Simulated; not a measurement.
# B4As3N: the cell at several levels of theory, part 2 of 2

The system is an ordered 8-atom cell of B4As3N on the zincblende lattice (Amm2), a generated structure that needn't be the ground state.

Plane waves.

**3. Relaxing with r2SCAN**

The cell of step 2 is the starting point.

Input file input.yaml:

```yaml
crystal:
  lattice:
    - [3.2427079885, 0.0, 0.0]
    - [0.0, 3.2145262139, 4.558260125]
    - [0.0, -3.2145262139, 4.558260125]
  atoms:
    - { symbol: "N", position: [0.0, 0.0068997507, 0.0068997507] }
    - { symbol: As, position: [0.5, 0.0047822662, 0.492716781] }
    - { symbol: As, position: [0.5, 0.492716781, 0.0047822662] }
    - { symbol: As, position: [0.0, 0.5016091318, 0.5016091318] }
    - { symbol: B, position: [0.5, 0.8954390528, 0.8954390528] }
    - { symbol: B, position: [0.0, 0.8963875027, 0.3246560968] }
    - { symbol: B, position: [0.0, 0.3246560968, 0.8963875027] }
    - { symbol: B, position: [0.5, 0.377509418, 0.377509418] }
kpoints:
  mp_grid: { grid: [8, 4, 4] }
hamiltonian:
  xc: r2scan
scf:
  occupations: { method: fermi_dirac, width: 0.02 }
relax:
  f_tol: 0.005
  cell: {}
output:
  write_density: true
  write_potential: true
  elf: true
  volumetric_format: npy
```

Run with:

```console
> dft run input.yaml --threads 4 --pin off --max-ram 6451MiB --backend cpu --events-out ev --progress --plain --runs-dir out
```

Standard output:

```text
Warning: RAYON_NUM_THREADS=4 ignored (pool sized by the plan → 4); use --threads N
Engine: dft, x86_64-unknown-linux-gnu
Pseudopotentials: kind: paw
Pseudopotential: N, paw, valence charge 5, recommended cutoff 500 eV (meta_gga), N.paw
Pseudopotential: As, paw, valence charge 15, recommended cutoff 500 eV (meta_gga), As.paw
Pseudopotential: B, paw, valence charge 3, recommended cutoff 500 eV (meta_gga), B.paw
Functional definition: r2SCAN
  parameter k0 = 0.174
  parameter k1 = 0.065
  parameter a1 = 4.9479
  exchange = r2scan_x(k0 = k0, k1 = k1, a1 = a1)
  correlation = r2scan_c
Crystal: 8 atoms, lattice volume = 95.029 Å³
Basis set: ecut = 500 eV, 2441 PW (Γ), exchange–correlation on 96×180×180 points (64 copies of the dense FFT grid, shifted against one another)
Bands: 39, of which v1, the nominal top of the filled ones, is band 31 counted from 1 (30 counted from 0)
Symmetry: 4 space group operations
Space group: Amm2 (ITA 38), of the structure as read, at distance tolerance 4.6e-5 Å
k-points: 35 of 128 (time reversal used)
Non-local potential: N, projectors of the file, l = 0: 2, l = 1: 2, l = 2: 1
Non-local potential: As, projectors of the file, l = 0: 2, l = 1: 2, l = 2: 3, l = 3: 1
Non-local potential: B, projectors of the file, l = 0: 2, l = 1: 2, l = 2: 1
PAW form: soft (Blöchl's): semilocal exchange-correlation on the pseudo side does not see the compensation charge
PAW frozen core: N, regenerated for the run's functional (the file was generated under x = pbe(κ = 0.804, μ = 0.2195149727645171), c = pbe(β = 0.06672455060314922))
PAW frozen core: As, regenerated for the run's functional (the file was generated under x = pbe(κ = 0.804, μ = 0.2195149727645171), c = pbe(β = 0.06672455060314922))
PAW frozen core: B, regenerated for the run's functional (the file was generated under x = pbe(κ = 0.804, μ = 0.2195149727645171), c = pbe(β = 0.06672455060314922))
PAW one-centre angular grid: N, 302 points (default); XC on 160 Gauss nodes
PAW one-centre angular grid: As, 590 points (default); XC on 160 Gauss nodes
PAW one-centre angular grid: B, 302 points (default); XC on 160 Gauss nodes
Initial density: superposition of atomic densities (neutral atoms: chi_scale 0, normalization atom), corrected by the library's trained network
Initial wavefunctions: pseudopotential atomic-orbital guess
Functional: x = r2scan, c = r2scan; τ floored in thin density (d = 2e-4 eV/Å³)
SCF iter   1: F=—  HF=-15603.840402 eV  |F-HF|=—  |Δ(HF+E_count)|=         —  Δρ=8.62e-3  dr2=1.13e-1  dr2_τ=4.35e-1  ethr=1.77e-3  ⟨swp⟩=6.3  Hψ=5550  notcnv=0  defer=1
preconditioner: auto → Resta (q_TF=auto, 2.541 Å⁻¹)  ε∞=4.3  [insulator: Δε(μ)=0.095 eV  Ē_g=11.811 eV  σ=0.020 eV  W_gap=0.83  n_scr=30 (ndim 8)  ℏωp=21.5 eV  f_vac=0.000  D(μ)=0.12/eV (n_scr^D=0)  ε∞_Penn≈4.3]
SCF iter   2: F=—  HF=-15603.950805 eV  |F-HF|=—  |Δ(HF+E_count)|=   1.10e-1  Δρ=4.38e-3  dr2=2.06e-2  dr2_τ=6.03e-4  ethr=1.83e-4  ⟨swp⟩=2.9  Hψ=2982  notcnv=0  defer=83
SCF iter   3: F=—  HF=-15603.948209 eV  |F-HF|=—  |Δ(HF+E_count)|=   2.60e-3  Δρ=1.75e-3  dr2=2.73e-3  dr2_τ=6.00e-5  ethr=3.32e-5  ⟨swp⟩=3.3  Hψ=2242  notcnv=0  defer=83
SCF iter   4: F=—  HF=-15603.948115 eV  |F-HF|=—  |Δ(HF+E_count)|=   9.48e-5  Δρ=5.30e-4  dr2=2.86e-4  dr2_τ=1.53e-5  ethr=4.40e-6  ⟨swp⟩=2.7  Hψ=2348  notcnv=0  defer=83
SCF iter   5: F=—  HF=-15603.948154 eV  |F-HF|=—  |Δ(HF+E_count)|=   3.92e-5  Δρ=2.14e-4  dr2=4.64e-5  dr2_τ=8.32e-6  ethr=4.61e-7  ⟨swp⟩=2.0  Hψ=1832  notcnv=0  defer=83
SCF iter   6: F=—  HF=-15603.948158 eV  |F-HF|=—  |Δ(HF+E_count)|=   4.54e-6  Δρ=6.18e-5  dr2=3.36e-6  dr2_τ=2.98e-7  ethr=7.48e-8  ⟨swp⟩=2.0  Hψ=1846  notcnv=0  defer=83
SCF iter   7: F=—  HF=-15603.948159 eV  |F-HF|=—  |Δ(HF+E_count)|=   6.30e-7  Δρ=1.67e-5  dr2=2.49e-7  dr2_τ=2.00e-8  ethr=5.43e-9  ⟨swp⟩=2.0  Hψ=1841  notcnv=0  defer=83
SCF iter   8: F=-15603.948159 eV  HF=-15603.948159 eV  |F-HF|=3.45e-9  |Δ(HF+E_count)|=   1.85e-8  Δρ=3.88e-6  dr2=1.38e-8  dr2_τ=3.45e-10  ethr=1.61e-10  ⟨swp⟩=7.9  Hψ=7538  notcnv=0
SCF 1 converged in 8 iterations: F = -15603.948159 eV  dr2 = 1.38e-8
relax step   1: F+E_penalty+E_count = -15603.94815909 eV  Δ(F+E_penalty+E_count) = +0.000e0 eV  max|allowed force component| = 1.704e-1 eV/Å  Δτ_max = 0.0000 Å  P = -2.270 GPa  Ω = 95.029 Å³  (8 SCF iters, dr2 threshold 1.00e-7 eV, accepted)
Crystal: 8 atoms, lattice volume = 94.101 Å³
Basis set: ecut = 500 eV, 2381 PW (Γ), exchange–correlation on 96×180×180 points (64 copies of the dense FFT grid, shifted against one another)
Initial density: handed on by an earlier stage of this run
Initial wavefunctions: those handed on with the density
iter 1 solved again at ethr=4.55e-6 eV; its pass at ethr=3.10e-3 eV (dr2=2.82e-3 eV) is discarded
SCF iter   1: F=—  HF=-15603.957305 eV  |F-HF|=—  |Δ(HF+E_count)|=         —  Δρ=1.43e-3  dr2=2.44e-3  dr2_τ=1.09e-3  ethr=4.55e-6  ⟨swp⟩=2.6  Hψ=6684  notcnv=0
preconditioner: auto → Resta (q_TF=auto, 2.545 Å⁻¹)  ε∞=4.3  [insulator: Δε(μ)=0.123 eV  Ē_g=11.831 eV  σ=0.020 eV  W_gap=0.91  n_scr=30 (ndim 8)  ℏωp=21.7 eV  f_vac=0.001  D(μ)=0.07/eV (n_scr^D=0)  ε∞_Penn≈4.3]
SCF iter   2: F=—  HF=-15603.958645 eV  |F-HF|=—  |Δ(HF+E_count)|=   1.34e-3  Δρ=7.65e-4  dr2=6.93e-4  dr2_τ=8.88e-6  ethr=3.93e-6  ⟨swp⟩=2.0  Hψ=2009  notcnv=0
SCF iter   3: F=—  HF=-15603.958523 eV  |F-HF|=—  |Δ(HF+E_count)|=   1.22e-4  Δρ=2.49e-4  dr2=6.47e-5  dr2_τ=1.05e-5  ethr=1.12e-6  ⟨swp⟩=2.0  Hψ=1889  notcnv=0
SCF iter   4: F=—  HF=-15603.958516 eV  |F-HF|=—  |Δ(HF+E_count)|=   6.38e-6  Δρ=8.55e-5  dr2=7.69e-6  dr2_τ=1.26e-6  ethr=1.04e-7  ⟨swp⟩=2.0  Hψ=1907  notcnv=0
SCF iter   5: F=-15603.958516 eV  HF=-15603.958516 eV  |F-HF|=5.66e-8  |Δ(HF+E_count)|=   2.90e-7  Δρ=2.50e-5  dr2=6.83e-7  dr2_τ=1.25e-8  ethr=1.29e-9  ⟨swp⟩=7.5  Hψ=8514  notcnv=0
SCF 2 converged in 5 iterations: F = -15603.958516 eV  dr2 = 6.83e-7
relax step   2: F+E_penalty+E_count = -15603.95851614 eV  Δ(F+E_penalty+E_count) = -1.036e-2 eV  max|allowed force component| = 5.215e-2 eV/Å  Δτ_max = 0.0068 Å  P = -0.593 GPa  Ω = 94.101 Å³  energy of the carried Pulay correction = +1.461e-4 eV  (5 SCF iters, dr2 threshold 8.00e-7 eV, accepted)
Crystal: 8 atoms, lattice volume = 93.680 Å³
Basis set: ecut = 500 eV, 2373 PW (Γ), exchange–correlation on 96×180×180 points (64 copies of the dense FFT grid, shifted against one another)
iter 1 solved again at ethr=1.00e-6 eV; its pass at ethr=3.10e-3 eV (dr2=6.23e-4 eV) is discarded
SCF iter   1: F=—  HF=-15603.958840 eV  |F-HF|=—  |Δ(HF+E_count)|=         —  Δρ=6.72e-4  dr2=5.57e-4  dr2_τ=3.42e-4  ethr=1.00e-6  ⟨swp⟩=2.0  Hψ=6582  notcnv=0
preconditioner: auto → Resta (q_TF=auto, 2.547 Å⁻¹)  ε∞=4.3  [insulator: Δε(μ)=0.098 eV  Ē_g=11.863 eV  σ=0.020 eV  W_gap=0.84  n_scr=30 (ndim 8)  ℏωp=21.7 eV  f_vac=0.001  D(μ)=0.11/eV (n_scr^D=0)  ε∞_Penn≈4.3]
SCF iter   2: F=—  HF=-15603.959194 eV  |F-HF|=—  |Δ(HF+E_count)|=   3.54e-4  Δρ=3.82e-4  dr2=1.73e-4  dr2_τ=3.99e-6  ethr=8.98e-7  ⟨swp⟩=2.0  Hψ=1741  notcnv=0
SCF iter   3: F=—  HF=-15603.959167 eV  |F-HF|=—  |Δ(HF+E_count)|=   2.69e-5  Δρ=1.82e-4  dr2=3.61e-5  dr2_τ=6.44e-6  ethr=2.79e-7  ⟨swp⟩=2.0  Hψ=1925  notcnv=0
SCF iter   4: F=—  HF=-15603.959161 eV  |F-HF|=—  |Δ(HF+E_count)|=   5.99e-6  Δρ=3.62e-5  dr2=1.47e-6  dr2_τ=7.78e-8  ethr=5.83e-8  ⟨swp⟩=2.0  Hψ=1900  notcnv=0
SCF iter   5: F=-15603.959161 eV  HF=-15603.959161 eV  |F-HF|=1.86e-8  |Δ(HF+E_count)|=   1.93e-7  Δρ=1.02e-5  dr2=1.04e-7  dr2_τ=3.68e-9  ethr=1.29e-9  ⟨swp⟩=8.8  Hψ=8110  notcnv=0
SCF 3 converged in 5 iterations: F = -15603.959161 eV  dr2 = 1.04e-7
  Residual-converged pass: ⟨swp⟩=1.1  Hψ=1507  notcnv=0  max |occ|·‖R‖ = 7.0e-9 eV (tolerance 1.0e-8 eV)  dr2=1.04e-7  dr2_τ=3.68e-9  dr2_onsite=1.99e-9  max |Δocc| = 1.7e-11
relax step   3: F+E_penalty+E_count = -15603.95916129 eV  Δ(F+E_penalty+E_count) = -6.451e-4 eV  max|allowed force component| = 2.285e-2 eV/Å  Δτ_max = 0.0028 Å  P = +0.126 GPa  Ω = 93.680 Å³  energy of the carried Pulay correction = +2.129e-4 eV  (5 SCF iters, dr2 threshold 8.00e-7 eV, accepted)
[... 9 lines left out ...]
relax step   4: F+E_penalty+E_count = -15603.95947555 eV  Δ(F+E_penalty+E_count) = -3.143e-4 eV  max|allowed force component| = 2.652e-2 eV/Å  Δτ_max = 0.0014 Å  P = +0.051 GPa  Ω = 93.724 Å³  energy of the carried Pulay correction = +2.061e-4 eV  (4 SCF iters, dr2 threshold 3.60e-7 eV, accepted)
[... 8 lines left out ...]
relax step   5: F+E_penalty+E_count = -15603.95950772 eV  Δ(F+E_penalty+E_count) = -3.217e-5 eV  max|allowed force component| = 9.969e-3 eV/Å  Δτ_max = 0.0014 Å  P = -0.011 GPa  Ω = 93.748 Å³  energy of the carried Pulay correction = +2.023e-4 eV  (4 SCF iters, dr2 threshold 4.40e-8 eV, accepted)
[... 8 lines left out ...]
relax step   6: F+E_penalty+E_count = -15603.95951679 eV  Δ(F+E_penalty+E_count) = -9.073e-6 eV  max|allowed force component| = 3.134e-3 eV/Å  Δτ_max = 0.0006 Å  P = +0.002 GPa  Ω = 93.739 Å³  energy of the carried Pulay correction = +2.036e-4 eV  (4 SCF iters, dr2 threshold 6.21e-9 eV, accepted)
Initial wavefunctions: pseudopotential atomic-orbital guess (no wavefunctions were taken with the density)
iter 1 solved again at ethr=5.81e-8 eV; its pass at ethr=3.10e-3 eV (dr2=3.60e-5 eV) is discarded
SCF iter   1: F=—  HF=-15603.959316 eV  |F-HF|=—  |Δ(HF+E_count)|=         —  Δρ=1.24e-5  dr2=1.75e-8  dr2_τ=4.37e-8  ethr=5.81e-8  ⟨swp⟩=3.3  Hψ=8774  notcnv=0
SCF iter   2: F=—  HF=-15603.959317 eV  |F-HF|=—  |Δ(HF+E_count)|=   7.60e-7  Δρ=6.56e-6  dr2=5.13e-9  dr2_τ=3.56e-9  ethr=2.82e-11  ⟨swp⟩=2.8  Hψ=2594  notcnv=0
SCF iter   3: F=—  HF=-15603.959317 eV  |F-HF|=—  |Δ(HF+E_count)|=   2.38e-8  Δρ=1.12e-6  dr2=4.09e-10  dr2_τ=1.52e-10  ethr=8.27e-12  ⟨swp⟩=2.0  Hψ=1925  notcnv=0
SCF iter   4: F=-15603.959317 eV  HF=-15603.959317 eV  |F-HF|=3.09e-11  |Δ(HF+E_count)|=  6.82e-10  Δρ=2.83e-7  dr2=6.77e-11  dr2_τ=1.28e-11  ethr=1.00e-12  ⟨swp⟩=6.6  Hψ=5911  notcnv=0
SCF 7 converged in 4 iterations: F = -15603.959317 eV  dr2 = 6.77e-11
relax step   7: F+E_penalty+E_count = -15603.95931655 eV  Δ(F+E_penalty+E_count) = +2.002e-4 eV  max|allowed force component| = 3.119e-3 eV/Å  Δτ_max = 0.0000 Å  P = +0.001 GPa  Ω = 93.739 Å³  stress off target by 2.97e-3 GPa  SCF on the basis re-selected at this cell (its energy is not comparable with the rows above)  (4 SCF iters)
basis re-selected at this cell: Δ(F+E_penalty+E_count) = +2.002e-4 eV, ΔP = -0.001 GPa vs the last step (what re-selecting the basis moved, of the pressure what is left beyond the Pulay correction that the steps carried, after the strain that the cell walked since its last selection, with what the two solves' SCF thresholds leave and, on support functions, any second-order correction that the steps lacked; it is no measure of the basis error at this ecutwfc). This SCF's stress stands 2.97e-3 GPa from its target on what of the cell is left free (relax.cell.stress_tol is 5.00e-2 GPa) and its largest allowed force component is 3.12e-3 eV/Å (relax.f_tol is 5.00e-3 eV/Å): within both
SCF converged after 4 iterations
Free energy (F): -15603.959317 eV
Harris-Foulkes:  -15603.959317 eV  (|F-HF|=3.09e-11)
Internal energy: -15603.959203 eV  (E = F + TS)
E sigma→0 (E₀):  -15603.959260 eV
Entropy (-TS):   -0.000114 eV (-0.014 meV/atom)
Fermi energy:    11.667993 eV
--- Per-component energies (eV) ---
  E_band       = -630.936379
  E_kinetic    = 631.817397
  E_local      = -5396.741144  (includes V_loc(G=0)·N_el)
  E_nonlocal   = -1918.471477
  E_hartree    = 2951.875759
  E_xc         = -407.572345
  E_vxc        = -502.490325  (∫ρ·V_xc dr)
  E_paw        = -5994.363657  (= ΣΔE_a)
  E_vpaw       = 625.406395  (= ΣTr[D̂ρ^β])
  E_aug_tail   = -0.000006  (compensation charges beyond the density's cutoff)
  E_vtau       = 25.791295  (kinetic-family band-sum trace: ∫τ·v_τ [+ j·A + Jᵃ·Aᵃ] dr)
  E_ewald      = -5466.028173
  E_core_change = -4.475556  (= ΣΔE_core)
  E_smearing   = -0.000114  (= −TS)
  E_closure    = 0.000000  (closes the sum)
  Σ components = -15603.959317   (vs F -15603.959317, Δ=0.00e0)
--- Forces (eV/Å), atoms counted from 1 ---
  atom   1  N     -0.00000000    -0.00000000     0.00021400
  atom   2  As    -0.00000000     0.00022595    -0.00061261
  atom   3  As    -0.00000000    -0.00022595    -0.00061261
  atom   4  As    -0.00000000     0.00000000    -0.00011410
  atom   5  B      0.00000000    -0.00000000    -0.00230274
  atom   6  B      0.00000000     0.00027767     0.00312008
  atom   7  B      0.00000000    -0.00027767     0.00312008
  atom   8  B      0.00000000    -0.00000000    -0.00280060
  max |Σ_I F_I| component: 1.15e-5 eV/Å
--- Stress (GPa, compression-positive) ---
        0.002971      -0.000000      -0.000000
       -0.000000      -0.000949       0.000000
       -0.000000       0.000000       0.001149
  P = ⅓ Tr σ = 0.0011 GPa (0.011 kbar)
--- Band table (eV; the first three rows and the last of 35) ---
  k-point 0: bands = ["-25.1644", "-25.1467", "-25.1458", "-25.1401", "-25.1363", "-25.1342", "-25.1201", "-25.1137", "-25.1125", "-25.1055", "-25.0320", "-25.0290", "-25.0174", "-25.0110", "-24.9848", "-6.9879", "-4.1788", "-1.9114", "-0.7483", "1.3049", "1.5213", "2.0681", "5.9178", "5.9774", "7.9895", "8.4262", "8.9678", "10.1230", "11.3148", "11.4623", "11.6067", "11.7293", "13.4006", "13.8580", "14.9147", "15.2709", "15.4911", "15.6890", "16.7939"]
  k-point 1: bands = ["-25.1618", "-25.1481", "-25.1453", "-25.1409", "-25.1359", "-25.1344", "-25.1190", "-25.1142", "-25.1117", "-25.1067", "-25.0325", "-25.0291", "-25.0177", "-25.0111", "-24.9850", "-6.8773", "-4.2575", "-2.4129", "-1.1815", "1.6993", "2.5146", "3.0441", "5.4228", "6.0480", "7.2033", "8.3420", "8.4997", "9.4775", "9.9818", "11.1500", "11.2616", "12.1183", "14.0344", "14.7287", "15.4052", "15.4858", "15.8686", "16.1420", "16.8572"]
  k-point 2: bands = ["-25.1577", "-25.1516", "-25.1435", "-25.1425", "-25.1353", "-25.1349", "-25.1176", "-25.1151", "-25.1102", "-25.1086", "-25.0331", "-25.0291", "-25.0181", "-25.0112", "-24.9852", "-6.7492", "-4.3733", "-2.7832", "-1.4562", "2.3032", "2.9976", "4.4755", "5.7772", "6.2041", "6.3617", "6.4887", "8.1903", "8.4970", "9.9737", "10.7997", "10.8721", "12.6213", "14.5990", "14.9647", "15.4198", "15.8656", "16.0267", "16.9277", "17.0561"]
  k-point 34: bands = ["-25.1538", "-25.1449", "-25.1428", "-25.1407", "-25.1399", "-25.1273", "-25.1248", "-25.1206", "-25.1039", "-25.1018", "-25.0372", "-25.0154", "-25.0153", "-25.0007", "-24.9906", "-5.9551", "-2.0351", "-1.0614", "-0.2665", "1.3575", "1.7027", "1.8426", "2.0280", "5.8005", "5.8169", "6.4638", "7.0411", "8.6075", "9.3003", "9.5592", "10.0278", "12.2847", "13.0332", "13.0995", "13.7301", "14.4413", "15.7151", "16.3589", "16.6664"]
--- Relaxed structure (6 steps of the walk, 6 accepted, 1 SCFs on fresh bases) ---
  F+E_penalty+E_count = -15603.95931655 eV   max|allowed force component| = 3.119e-3 eV/Å   (the final SCF, on the basis selected at the relaxed cell)
  cell:  # Å, volume = 93.7390 Å³
    - [3.227468710977973, 0.0, 0.0]
    - [0.0, 3.200638849001548, 4.537238403484153]
    - [0.0, -3.200638849001548, 4.537238403484153]
  atoms:
    - { symbol: N, position: [0.0, 0.006851492625099674, 0.006851492625099674] }
    - { symbol: As, position: [0.5, 0.005005030676094785, 0.4929060888179225] }
    - { symbol: As, position: [0.5, 0.4929060888179225, 0.005005030676094785] }
    - { symbol: As, position: [0.0, 0.5013048212900812, 0.5013048212900812] }
    - { symbol: B, position: [0.5, 0.8949106930726178, 0.8949106930726178] }
    - { symbol: B, position: [0.0, 0.8956064980907585, 0.32616549329571765] }
    - { symbol: B, position: [-7.424080241026134e-36, 0.32616549329571765, 0.8956064980907585] }
    - { symbol: B, position: [0.5, 0.3772498821317087, 0.3772498821317087] }
```

It took 34 s on 4 threads of Intel Xeon Platinum 8259CL at 2.50GHz (Skylake/Cascade Lake), shared host; peak memory 0.74 GiB.

The path of the relaxation:

| step | energy change (meV/atom) | largest force (eV/Å) | pressure (GPa) | volume (Å³/atom) |
| --- | --- | --- | --- | --- |
| 1 | 0.0 | 0.1704 | -2.27 | 11.879 |
| 2 | -1.3 | 0.0521 | -0.59 | 11.763 |
| 3 | -1.4 | 0.0229 | 0.13 | 11.710 |
| 4 | -1.4 | 0.0265 | 0.05 | 11.715 |
| 5 | -1.4 | 0.0100 | -0.01 | 11.718 |
| 6 | -1.4 | 0.0031 | 0.00 | 11.717 |
| 7 | -1.4 | 0.0031 | 0.00 | 11.717 |

The table lists every geometry solved, with passes on a fresh basis, whose energies don't compare exactly with the rows above.

|  | before | after | change |
| --- | --- | --- | --- |
| a (Å) | 3.243 | 3.227 | -0.47 % |
| b (Å) | 6.429 | 6.401 | -0.43 % |
| c (Å) | 9.117 | 9.074 | -0.46 % |
| volume (Å³/atom) | 11.879 | 11.717 | -1.36 % |
| shortest distance (Å) | 1.670 | 1.670 | +0.05 % |
| space group | Amm2 | Amm2 | same |

Axes a, b and c in the maps are those of this run's conventional cell (a, b, c = 3.227, 6.401, 9.074 Å).

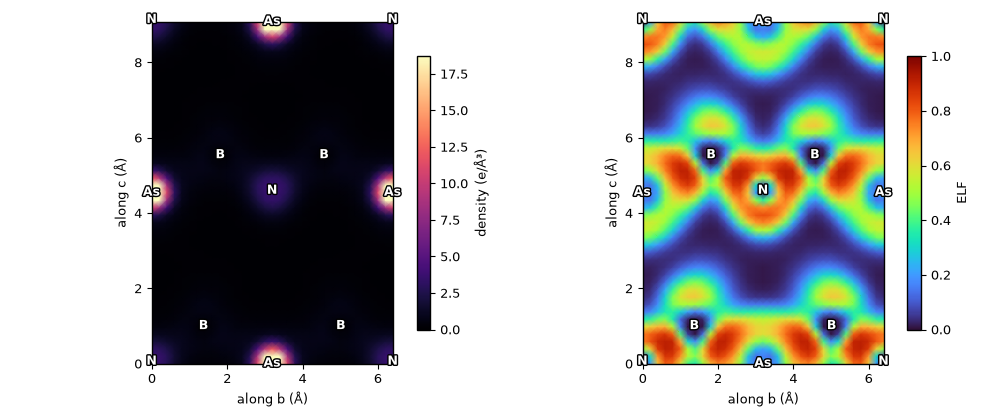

Density (left) and ELF (right) in a lattice plane of the grid's cell (edges 6.40 and 9.07 Å, at 0.000 of the third edge), which holds N and As and B. Only atoms in the plane are labelled; the density scale stops at 18.71 e/Å³. Both are smooth fields of the valence electrons: close to the nuclei they are not physical.

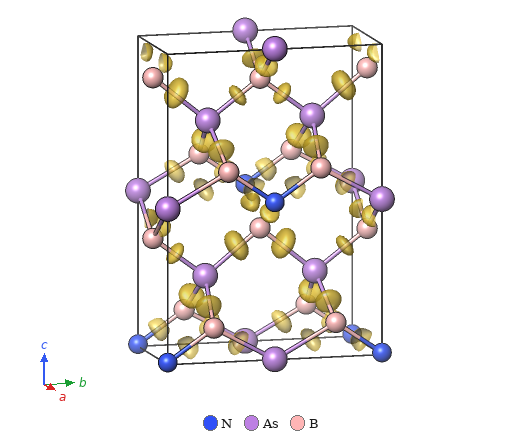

Surface of ELF = 0.85, drawn in one cell.

Outside the cores ELF peaks at 0.93 on the B–As line, 0.7 Å from B; 0.91 on the N–B line, 0.7 Å from N.

**4. All levels compared**

The summary covers parts 1 to 2.

```
 level  a (Å)  b (Å)  c (Å)  volume (Å³/atom)  space group  SCF geometries
   PBE  3.243  6.429  9.117            11.879         Amm2              11
r2SCAN  3.227  6.401  9.074            11.717         Amm2               7
```

**Reading.** The first relaxation changed the volume by +16.5 % from the start. The volume runs from r2SCAN (least) to PBE (most), a spread of 1.4 %, or 0.5 % in length if all axes shared it alike. The meshes differ: PBE 8×6×6, r2SCAN 8×4×4.
